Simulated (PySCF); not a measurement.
# One shape, several levels: triplet BiCl3

We compute a comparison of 5 runs (U-r2SCAN/def2-SVP, UB2PLYP/def2-SVP, UBHLYP/def2-SVP, UM06-L/def2-SVP, UTPSS/def2-SVP) of triplet BiCl3. 

The results are computed with PySCF 2.14.0.

3 further runs of the same task are left out: 1 that didn't finish, 2 set aside as unsound or not needed.

### Step 1. Starting point

BiCl3: 4 atoms, total charge 0, spin state triplet. SMILES of the parent species: `[Cl][Bi]([Cl])[Cl]`. The shape is that of a PBE0-D4/def2-TZVP optimisation. That shape belongs to the parent species and isn't relaxed for this state.

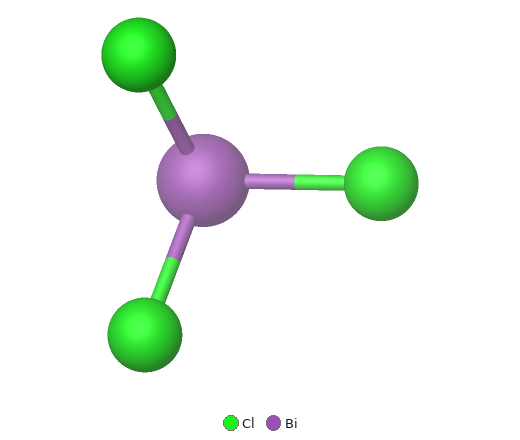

Viewed from a chosen angle; chlorine green, bismuth purple.

### Step 2. The energy at U-r2SCAN/def2-SVP (core potential) (run 1)

File start.xyz:

```xyz
4
BiCl3
Cl     1.048500     0.476400     1.795200
Bi    -0.804600    -0.088800     0.338600
Cl     0.199100    -2.002000    -0.760200
Cl    -0.387500     1.554100    -1.393900
```

File job.py:

```python
from pyscf import gto, dft

molecule = gto.M(
    atom='start.xyz',
    spin=2,
    basis='def2-svp',
    verbose=4,
    ecp={'Bi': 'def2-svp'},
    max_memory=1860,
)

myscf = dft.UKS(molecule)
myscf.xc = 'r2scan'
myscf.conv_tol = 1e-10
myscf.grids.level = 5
myscf.kernel()
if not myscf.converged:
    myscf = myscf.newton().run(myscf.mo_coeff, myscf.mo_occ)

energy = myscf.e_tot
print(f'total energy: {energy:.8f} hartree')
```

Run with:

```console
$ OMP_NUM_THREADS=1 python job.py
```

The program printed:

```text
PySCF version 2.14.0

[... 70 lines left out ...]
[... the frontier-level lines of each cycle are left out ...]
[... 23 lines left out ...]
[... 23 lines left out ...]
[... 23 lines left out ...]
[... 23 lines left out ...]
[... 23 lines left out ...]
[... 1 line left out ...]
cycle= 23 E= -1594.76348615612  delta_E= -6.51e-10  |g|= 7.33e-06  |ddm|= 0.0013


cycle= 24 E= -1594.76348615637  delta_E= -2.53e-10  |g|= 5.44e-06  |ddm|= 0.000561


cycle= 25 E= -1594.76348615645  delta_E= -7.78e-11  |g|= 6.45e-06  |ddm|= 0.000157


Extra cycle  E= -1594.76348615608  delta_E= 3.68e-10  |g|= 2.27e-05  |ddm|= 8.59e-05
converged SCF energy = -1594.76348615608  <S^2> = 2.0061157  2S+1 = 3.0040744
total energy: -1594.76348616 hartree
```

It took 1.7 min on 1 thread of Arm Neoverse V1, shared host; peak memory 0.46 GiB.

### Step 3. The energy at UB2PLYP/def2-SVP (core potential) (run 2)

File run.py:

```python
from pyscf import gto, dft, mp

mol = gto.Mole()
mol.atom = '''
Cl   1.048500   0.476400   1.795200
Bi  -0.804600  -0.088800   0.338600
Cl   0.199100  -2.002000  -0.760200
Cl  -0.387500   1.554100  -1.393900
'''
mol.max_memory = 1860
mol.ecp = {'Bi': 'def2-svp'}
mol.spin = 2
mol.basis = 'def2-svp'
mol.verbose = 4
mol.build()

myscf = dft.UKS(mol)
myscf.xc = '0.53*HF + 0.47*B88, 0.73*LYP'
myscf.grids.level = 5
myscf.conv_tol = 1e-10
myscf.kernel()
if not myscf.converged:
    myscf = myscf.newton().run(myscf.mo_coeff, myscf.mo_occ)

pt = mp.MP2(myscf, frozen=19).run()
energy = myscf.e_tot + 0.27 * pt.e_corr
print('PT2 part  %.8f' % (0.27 * pt.e_corr))
print('E = %.10f Eh' % energy)
```

Run with:

```console
$ OMP_NUM_THREADS=1 python run.py
```

The program printed:

```text
PySCF version 2.14.0

[... 61 lines left out ...]
[... the frontier-level lines of each cycle are left out ...]
[... 17 lines left out ...]
[... 17 lines left out ...]
[... 17 lines left out ...]
[... 17 lines left out ...]
[... 17 lines left out ...]
[... 17 lines left out ...]
[... 1 line left out ...]
cycle= 20 E= -1593.79509923918  delta_E= -2.96e-10  |g|= 2.49e-06  |ddm|= 0.000117


cycle= 21 E= -1593.79509923923  delta_E= -5.05e-11  |g|= 1.14e-06  |ddm|= 4.64e-05


Extra cycle  E= -1593.79509923924  delta_E= -1.07e-11  |g|= 9.16e-07  |ddm|= 6.09e-06
converged SCF energy = -1593.79509923924  <S^2> = 2.0313503  2S+1 = 3.0208279

******** <class 'pyscf.mp.ump2.UMP2'> ********
nocc = (np.int64(19), np.int64(17)), nmo = (61, 61)
frozen orbitals 19
E(UMP2) = -1594.41523125871  E_corr = -0.620132019468078
E(SCS-UMP2) = -1594.38574788933  E_corr = -0.590648650087295
E_corr(same-spin) = -0.17712666147046
E_corr(oppo-spin) = -0.443005357997618
PT2 part  -0.16743565
E = -1593.9625348845 Eh
```

It took 46 s on 1 thread of Arm Neoverse V1, shared host; peak memory 0.43 GiB.

Runs 3 to 4 aren't shown in full; the table further down has their settings and results.

### Step 4. A single-point energy at UTPSS/def2-SVP (core potential) (run 5)

File mol.xyz:

```xyz
4

Cl     1.048500     0.476400     1.795200
Bi    -0.804600    -0.088800     0.338600
Cl     0.199100    -2.002000    -0.760200
Cl    -0.387500     1.554100    -1.393900
```

File input.py:

```python
from pyscf import gto, dft

mol = gto.Mole()
mol.atom = 'mol.xyz'
mol.max_memory = 1860
mol.ecp = {'Bi': 'def2-svp'}
mol.basis = 'def2-svp'
mol.spin = 2
mol.verbose = 4
mol.charge = 0
mol.build()

mf = dft.UKS(mol)
mf.xc = 'tpss'
mf.grids.level = 5
mf.conv_tol = 1e-10
mf.kernel()
if not mf.converged:
    mf = mf.newton().run(mf.mo_coeff, mf.mo_occ)

etot = mf.e_tot
print('Final energy', etot)
```

Run with:

```console
$ OMP_NUM_THREADS=1 python input.py
```

The program printed:

```text
PySCF version 2.14.0

[... 52 lines left out ...]
[... the frontier-level lines of each cycle are left out ...]
[... 33 lines left out ...]
[... 35 lines left out ...]
[... 35 lines left out ...]
[... 35 lines left out ...]
[... 35 lines left out ...]
[... 35 lines left out ...]
[... 1 line left out ...]
cycle= 36 E= -1594.75120894865  delta_E= -1.19e-09  |g|= 7.26e-06  |ddm|= 0.0132


cycle= 37 E= -1594.75120894965  delta_E= -1e-09  |g|= 2.06e-06  |ddm|= 0.00584


cycle= 38 E= -1594.75120894963  delta_E= 2.25e-11  |g|= 1.57e-06  |ddm|= 0.000651


Extra cycle  E= -1594.7512089496  delta_E= 3.23e-11  |g|= 7.41e-06  |ddm|= 3.33e-05
converged SCF energy = -1594.7512089496  <S^2> = 2.0030338  2S+1 = 3.0020218
Final energy -1594.7512089495956
```

Wall time 2.5 min (1 thread of Arm Neoverse V1, shared host); peak memory 0.46 GiB.

### Step 5. All runs side by side

```
run                               level  frozen core orbitals   energy (Eh)  dipole moment (D)  HOMO energy (eV)   ⟨S²⟩  wall time
  1  U-r2SCAN/def2-SVP (core potential)                     –  -1594.763486               2.30             -3.04  2.006    1.7 min
  2   UB2PLYP/def2-SVP (core potential)                    19  -1593.962535               2.76             -4.49  2.031       46 s
  3    UBHLYP/def2-SVP (core potential)                     –  -1594.610170               2.72             -4.54  2.028       39 s
  4    UM06-L/def2-SVP (core potential)                     –  -1594.884517               2.45             -2.67  2.003    3.1 min
  5     UTPSS/def2-SVP (core potential)                     –  -1594.751209               2.11             -2.81  2.003    2.5 min
```

### Step 6. Results

| quantity | value |
| --- | --- |
| run 5: total energy | -1594.75121 Eh |
| run 5: dipole moment | 2.11 D |
| run 5: HOMO energy (highest over α and β) | -2.81 eV |
| run 5: ⟨S²⟩ | 2.003 |

In words: The dipole moment (its size) runs from 2.11 D (UTPSS/def2-SVP) to 2.76 D (UB2PLYP/def2-SVP). A double hybrid's value is that of its SCF part. Totals of different functionals can't be ranked against each other. All runs together took 8.7 min, the longest 3.1 min.
